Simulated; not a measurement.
A series of calculations on SiNHF2 and related structures

## 1. Relaxation

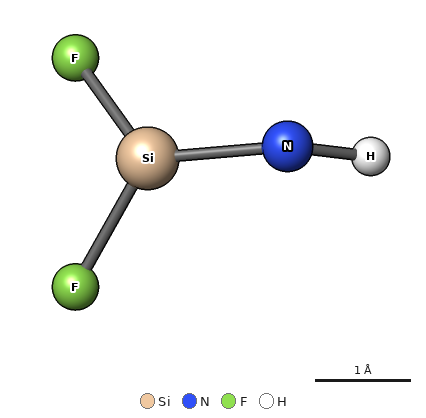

Starting structure of SiNHF2. Style: ball-and-stick. Shown at a tilt.

It is one of the separated products of a reaction.

All numbers below come from RKS PBE0-D4/def2-TZVP.

Input file:
```yaml
crystal:
  periodic: [false, false, false]
  atoms:
    - {symbol: Si, position_ang: [-0.479333, -0.073234, 0.620920]}
    - {symbol: N, position_ang: [-1.619771, 0.138278, -0.457575]}
    - {symbol: F, position_ang: [0.015554, 0.990615, 1.712063]}
    - {symbol: F, position_ang: [-0.088659, -1.448740, 1.343859]}
    - {symbol: H, position_ang: [-2.615176, 0.161684, -0.330918]}
basis:
  gaussian: {orbitals: def2-TZVP}
hamiltonian: {xc: pbe0, dispersion: d4}
relax: {f_tol: 0.005, max_steps: 200}
```

Run as
```bash
dft run in.yaml --threads 4 --pin off --events-out ev --progress --plain --max-ram 9574MiB
```

Question: Predict the outcome.

Answer: The energy falls by 85.6 kJ/mol in 20 accepted moves (23 points after the start). Largest force component: 3.2 eV/Å at the start, 0.00061 eV/Å at the end. The line search rejected the trial steps at points 7, 15, 22 of the run, counted from 0. The forces were under the threshold at step 11 (counted from 0), but the run went on from there. The largest move after the best rigid fit is that of H5, 0.51 Å. By element the largest moves are H 0.51 Å, N 0.49 Å, Si 0.28 Å, F 0.27 Å. Near-neighbour distances that change, for instance: Si1–F3 1.602 → 1.574 Å, Si1–N2 1.584 → 1.570 Å, N2–H5 1.004 → 1.010 Å. Bond angles that change, for instance: N2–Si1–F3 126.7° → 134.2°, Si1–N2–H5 129.1° → 121.9°, N2–Si1–F4 126.7° → 121.3°. Cost: 27 s on 4 threads of Arm Neoverse V2, on a shared host.

Final geometry:

```xyz
5

Si   -0.6751   -0.1519    0.8019
N    -1.8365   -0.2473   -0.2507
F    -0.0509    1.0230    1.6437
F     0.1486   -1.4169    1.2212
H    -2.3734    0.5617   -0.5277
```

After the run, drawn alike:

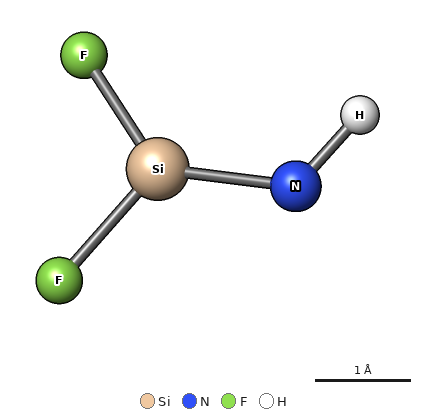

## 2. Relaxation

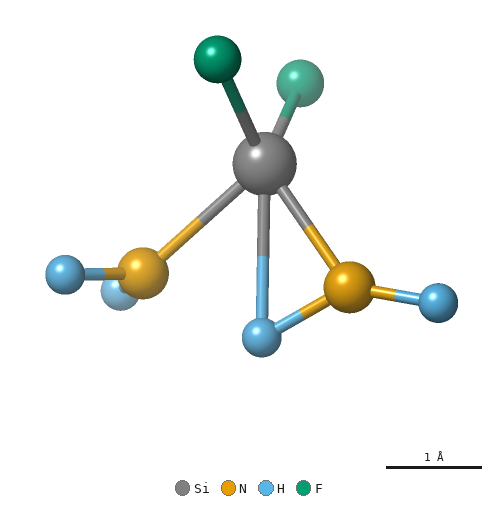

Starting structure of SiN₂H₄F₂ (started from a transition state, displaced along its imaginary mode). The picture is a ball-and-stick view, seen at a tilt.

Method: RKS PBE0-D4/def2-TZVP.

Input
```yaml
crystal:
  periodic: [false, false, false]
  atoms:
    - {symbol: Si, position_ang: [-0.229976, -0.096348, 0.703460]}
    - {symbol: N, position_ang: [1.062043, 0.027898, -0.485361]}
    - {symbol: N, position_ang: [-1.269466, 0.137651, -0.552549]}
    - {symbol: H, position_ang: [-0.317651, 0.181230, -1.110703]}
    - {symbol: F, position_ang: [-0.048704, 0.979771, 1.852840]}
    - {symbol: F, position_ang: [-0.153557, -1.474539, 1.482373]}
    - {symbol: H, position_ang: [1.652483, 0.843476, -0.479252]}
    - {symbol: H, position_ang: [1.582302, -0.799534, -0.727244]}
    - {symbol: H, position_ang: [-2.277375, 0.200495, -0.683565]}
basis:
  gaussian: {orbitals: def2-TZVP}
hamiltonian: {xc: pbe0, dispersion: d4}
relax: {f_tol: 0.005, max_steps: 200}
```

Command:
```bash
dft run in.yaml --threads 4 --pin off --events-out ev --progress --plain --max-ram 9574MiB
```

Predict the outcome.

Over 18 accepted moves (20 points after the start) the energy falls by 39.5 kcal/mol. Largest force component: 2.3 eV/Å at the start, 0.00091 eV/Å at the end. The line search rejected the trial steps at points 14, 18 of the run, counted from 0. The forces were under the threshold at step 9 (counted from 0), but the run went on from there. H4 moves most after the best rigid fit: 1.17 Å. Largest moves by element: H 1.17 Å, N 0.43 Å, F 0.36 Å, Si 0.27 Å. Among the contacts that change: N2–H4 1.523 → 3.052 Å, Si1–H4 1.837 → 2.371 Å, N3–H4 1.104 → 1.005 Å, Si1–N2 1.760 → 1.684 Å. Among the angles between lasting bonds that change: Si1–N3–H4 81.2° → 121.6°, H4–N3–H9 141.8° → 112.7°, N2–Si1–N3 86.5° → 110.4°. Among other motions, groups turn about Si1–N2 by about 50°. Cost: 42 s on 4 threads of Arm Neoverse V2, on a shared host.

Step by step:

```json
{"step": "0", "E − E(0), kcal/mol": "0.00", "largest force component, eV/Å": "2.3107", "note": ""}
{"step": "1", "E − E(0), kcal/mol": "-8.91", "largest force component, eV/Å": "2.7803", "note": ""}
{"step": "2", "E − E(0), kcal/mol": "-20.02", "largest force component, eV/Å": "2.3822", "note": ""}
{"step": "3", "E − E(0), kcal/mol": "-28.96", "largest force component, eV/Å": "1.3087", "note": ""}
{"step": "4", "E − E(0), kcal/mol": "-34.24", "largest force component, eV/Å": "0.6293", "note": ""}
{"step": "5", "E − E(0), kcal/mol": "-36.60", "largest force component, eV/Å": "0.6269", "note": ""}
{"step": "6", "E − E(0), kcal/mol": "-37.11", "largest force component, eV/Å": "0.1592", "note": ""}
{"step": "7", "E − E(0), kcal/mol": "-37.27", "largest force component, eV/Å": "0.1641", "note": ""}
{"step": "8", "E − E(0), kcal/mol": "-37.28", "largest force component, eV/Å": "0.0477", "note": ""}
{"step": "9", "E − E(0), kcal/mol": "-37.28", "largest force component, eV/Å": "0.0048", "note": ""}
{"step": "10", "E − E(0), kcal/mol": "-37.29", "largest force component, eV/Å": "0.0159", "note": ""}
{"step": "11", "E − E(0), kcal/mol": "-37.29", "largest force component, eV/Å": "0.0087", "note": ""}
{"step": "12", "E − E(0), kcal/mol": "-37.37", "largest force component, eV/Å": "0.2004", "note": ""}
{"step": "13", "E − E(0), kcal/mol": "-38.09", "largest force component, eV/Å": "0.4655", "note": ""}
{"step": "14", "E − E(0), kcal/mol": "-36.61", "largest force component, eV/Å": "1.6498", "note": "rejected"}
{"step": "15", "E − E(0), kcal/mol": "-38.69", "largest force component, eV/Å": "0.2470", "note": ""}
{"step": "16", "E − E(0), kcal/mol": "-39.12", "largest force component, eV/Å": "0.1442", "note": ""}
{"step": "17", "E − E(0), kcal/mol": "-39.47", "largest force component, eV/Å": "0.0872", "note": ""}
{"step": "18", "E − E(0), kcal/mol": "-39.40", "largest force component, eV/Å": "0.1491", "note": "rejected"}
{"step": "19", "E − E(0), kcal/mol": "-39.50", "largest force component, eV/Å": "0.0113", "note": ""}
{"step": "20", "E − E(0), kcal/mol": "-39.50", "largest force component, eV/Å": "0.0009", "note": ""}
```

Final geometry:

```xyz
9

Si   -0.0699   -0.1251    0.4940
N     1.4255   -0.0496   -0.2765
N    -1.3044    0.2680   -0.5816
H    -1.3750   -0.1680   -1.4846
F    -0.2818    0.8496    1.7338
F    -0.1243   -1.5788    1.1391
H     1.7024    0.7545   -0.8125
H     2.2104   -0.5877    0.0484
H    -2.1827    0.6373   -0.2600
```

The end point in the same view:

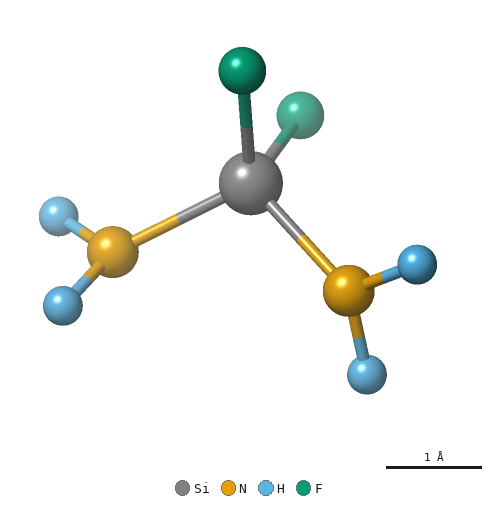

## 3. Reaction

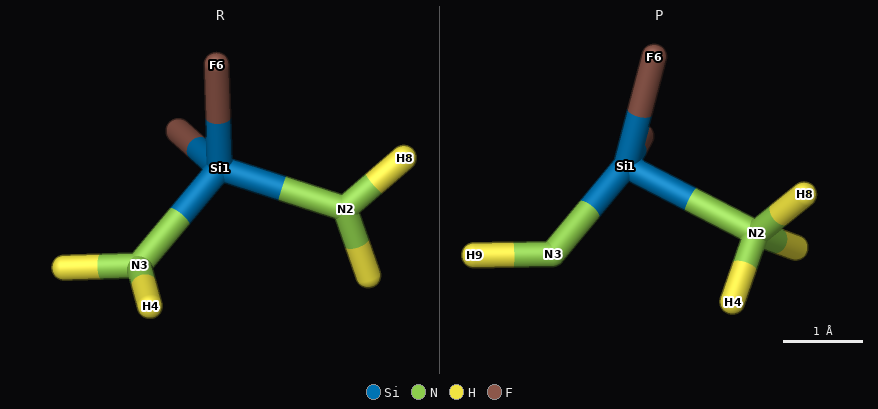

Reactant (R) and product (P) of one elementary step of SiN₂H₄F₂. Style: stick. Shown at a tilt.

Stationary points at PBE0-D4/def2-TZVP, single-point energies with CCSD(T)/CBS, PBE0-D4, B3LYP-D4, wB97X-V (def2-TZVPP where no basis is named). The energies are electronic, without zero-point or thermal terms, and both ends are the minima reached downhill from the saddle, with any fragments still in contact. CCSD(T)/CBS stands for a frozen-core estimate: MP2 correlation extrapolated from def2-TZVPP and def2-QZVPP, CCSD(T) minus MP2 from the smaller set.

R:
```xyz
9

Si   -0.0722   -0.1272    0.4931
N     1.4277   -0.0364   -0.2668
N    -1.3026    0.2586   -0.5899
H    -1.3632   -0.1753   -1.4946
F    -0.3011    0.8418    1.7344
F    -0.1185   -1.5833    1.1334
H     1.7014    0.7716   -0.7984
H     2.2150   -0.5688    0.0620
H    -2.1863    0.6192   -0.2732
```

P:
```xyz
9

Si   -0.4783   -0.0734    0.6217
N     1.0207    0.0384   -0.5430
N    -1.6206    0.1379   -0.4549
H     0.5558    0.1933   -1.4378
F     0.0182    0.9905    1.7121
F    -0.0860   -1.4489    1.3439
H     1.6379    0.8174   -0.3345
H     1.5681   -0.8162   -0.5811
H    -2.6158    0.1610   -0.3265
```

What is the transition state like, and how high is the barrier?

Answer. From R over the saddle to P, a bond forms: N2–H4 (3.05 → 1.21 → 1.02 Å). A bond breaks: N3–H4 (1.01 → 1.46 → 2.39 Å). The saddle has one imaginary mode, 1301i cm⁻¹. With CCSD(T)/CBS the barrier is 56.1 kcal/mol from R and 10.3 kcal/mol from P, and P lies 45.8 kcal/mol above R.

| level | barrier from R (kcal/mol) | barrier from P (kcal/mol) | P less R (kcal/mol) |
| --- | --- | --- | --- |
| CCSD(T)/CBS | 56.1 | 10.3 | 45.8 |
| PBE0-D4 | 53.3 | 7.6 | 45.6 |
| B3LYP-D4 | 55.2 | 9.6 | 45.6 |
| wB97X-V | 56.4 | 9.3 | 47.0 |

Against CCSD(T)/CBS, wB97X-V comes closest on the barrier from R (+0.3 kcal/mol) and PBE0-D4 misses most (−2.8 kcal/mol).

Saddle geometry:

```xyz
9

Si   -0.3267   -0.0933    0.7104
N     1.0244    0.0352   -0.5230
N    -1.3454    0.1368   -0.5252
H    -0.0184    0.1714   -1.1301
F    -0.0395    0.9782    1.8491
F    -0.1443   -1.4727    1.4791
H     1.6306    0.8451   -0.4926
H     1.5605   -0.7954   -0.7402
H    -2.3411    0.1948   -0.6276
```

The saddle point in the same view, with dashed sticks for the bonds that form or break:

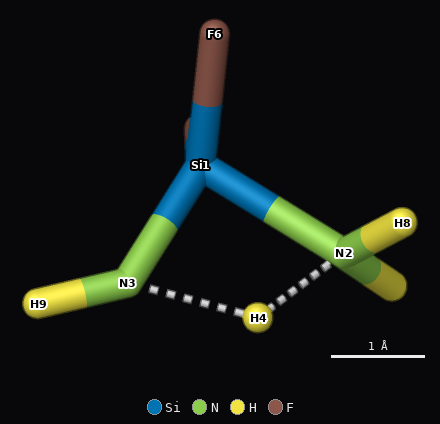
